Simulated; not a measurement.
BH₇N₂Si

Input

```
crystal:
  periodic: [false, false, false]
  atoms:
    - { symbol: "N", position_ang: [-0.8381, 1.513, 0.3059] }
    - { symbol: B, position_ang: [-0.0769, 0.2682, 0.3098] }
    - { symbol: "N", position_ang: [0.3543, -0.326, 1.6192] }
    - { symbol: Si, position_ang: [0.4658, -0.5856, -1.3699] }
    - { symbol: H, position_ang: [-1.8189, 1.3167, -0.1279] }
    - { symbol: H, position_ang: [-1.0491, 1.8623, 1.2837] }
    - { symbol: H, position_ang: [1.4554, -0.3957, 1.5995] }
    - { symbol: H, position_ang: [-0.9069, -0.55368, 0.37697] }
    - { symbol: H, position_ang: [-0.1578, 0.1939, -2.4457] }
    - { symbol: H, position_ang: [-0.1651, -1.9547, -1.3584] }
    - { symbol: H, position_ang: [1.8451, -0.6649, -1.4683] }
magnetization:
  spin_polarized: true
basis:
  gaussian: { orbitals: def2-SVP }
hamiltonian:
  xc: pbe0
relax:
  f_tol: 0.02
  max_steps: 50
output:
  orbitals: {}
```

Run with:

```sh
dft run input.yaml --threads 2 --pin off --max-ram 3072MiB --backend cpu --events-out ev --progress --plain --runs-dir out
```

The fields are those of the relaxed geometry.

At this geometry the atoms fall into two loosely joined parts.

Level of theory: UKS PBE0/def2-SVP.

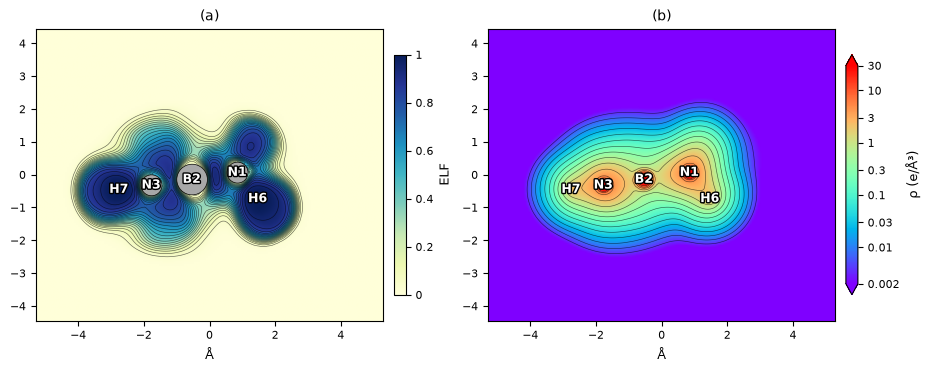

Figure 1. (a) ELF; (b) electron density on the plane of atoms B2, N1 and H6. Grey discs cover the atomic cores in the ELF map.

Question: What does the map show?

Answer:
- Atoms in the plane: N, B and H.
- B–N (1.25 Å): ρ at the midpoint is about 2.4 e/Å³; the ELF peaks at about 0.85 between the atoms (a polar covalent bond).
- N–H (0.99 Å): ρ is about 2.9 e/Å³ halfway; the ELF climbs to about 1 towards the hydrogen, as it does in any bond to H (a covalent bond by its length).
- B–N (1.40 Å): ρ is about 1.9 e/Å³ halfway; the ELF peaks at about 0.95 between the atoms (a shared but strongly polarised pair).

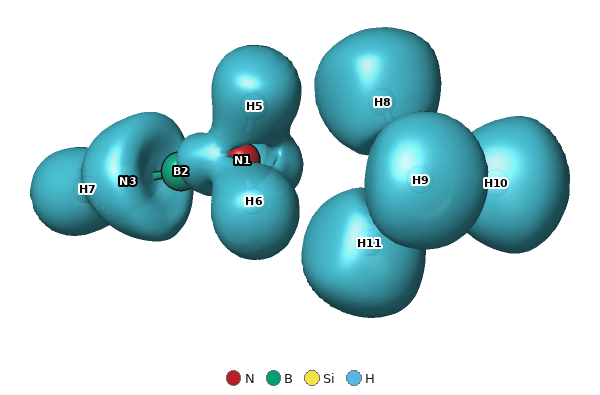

Figure 2. Isosurface of the ELF at 0.75 (cyan), seen from one side. Core shells and regions of very low density are left out.

Question: Identify the bonds, lone pairs and shells in this picture.

Answer: The surface consists of four regions around hydrogen nuclei, one joined region spread over several atoms (B, H, N), in which their bonds and any lone pairs are merged and one joined region spread over several atoms (H, N), in which their bonds and any lone pairs are merged.

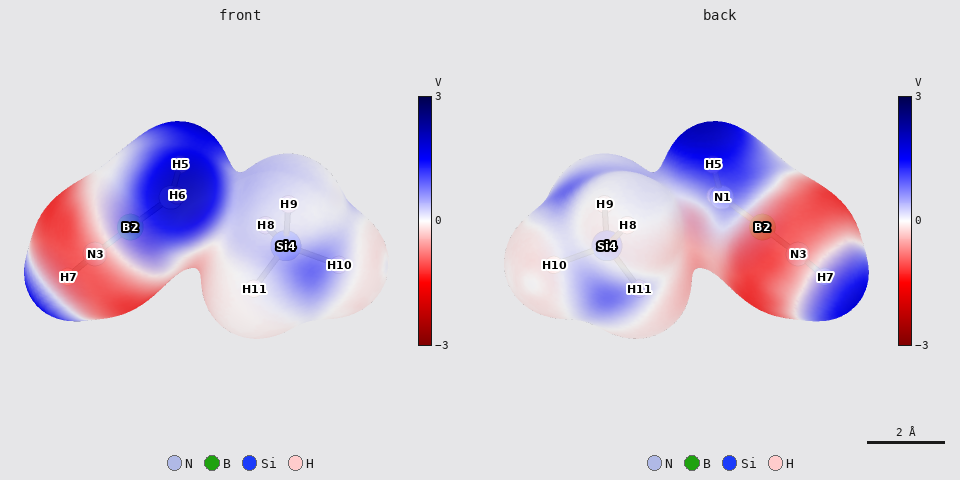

Figure 3. The electrostatic potential painted on the density surface at 0.002 e/bohr³, seen from the front and from behind; the colour scale runs from red (negative) to blue (positive).

Question: Where is the surface potential most negative and most positive?

Answer: The most negative region (about −1.2 V) lies over N3, the most positive (about +2.0 V) over H5 and H6. N3 is a likely acceptor of a hydrogen bond.

Cost: the PBE0/def2-SVP relaxation behind this (11 atoms in its input) took 1.8 min (wall time) on 2 threads of Arm Neoverse V2, with a peak memory of 0.28 GiB. The host was shared, so the time is rough. The program was a development build.
